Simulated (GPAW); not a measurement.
# Where the electrons go in CuPd

CuPd (space group Pm3̄m, No. 221), with a = 3.018 Å. The map shows the electron density less that of free, spherical, neutral atoms set at the same places, in a plane through a Pd atom and its nearest Cu neighbour. It comes from a PBE density from GPAW (a 450 eV cutoff and 8 × 8 × 8 k-points). The cell and the atoms were relaxed with PBE first. Red marks more electrons than in the free atoms, blue fewer; grey discs hide the 0.65 Å about each nucleus in or near the plane. Values under −0.1 e/Å³, found near nuclei, share the last colour.

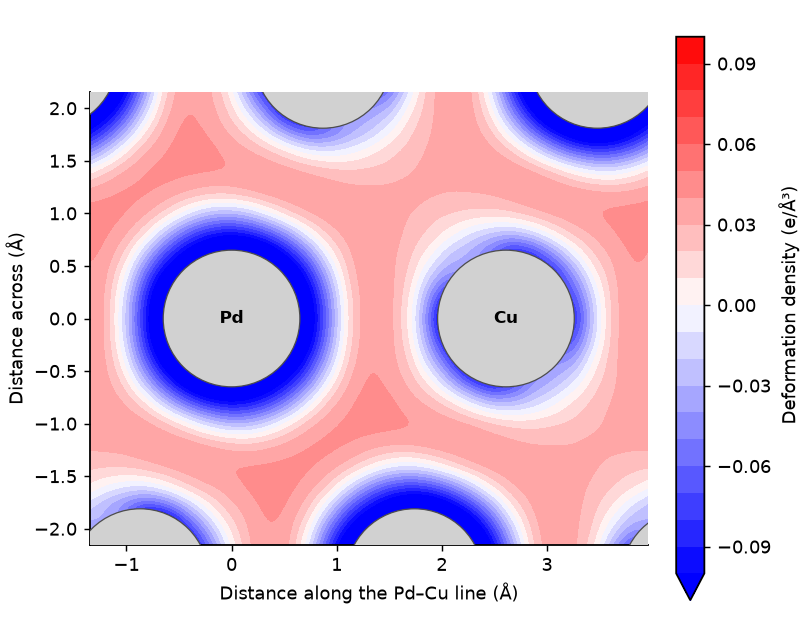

Pd and Cu are 2.61 Å apart, and the deformation density between them is highest about halfway, at 0.042 e/Å³. There is no strong ridge between the nuclei, as is usual for metals, whose bonding electrons are spread over the whole crystal. In the whole cell, more than half an ångström from the nuclei, the deformation density runs from −0.182 to 0.045 e/Å³. The structure is taken as given: this run doesn't tell whether it is the form that the compound takes at room conditions.

Unless a measurement is named, the values are calculated.

Run time: 5.2 s on 4 MPI ranks of Arm Neoverse V2, shared host (GPAW, SCF and density, PBE, CuPd, 2 atoms, k-mesh 8×8×8, cutoff 450 eV).
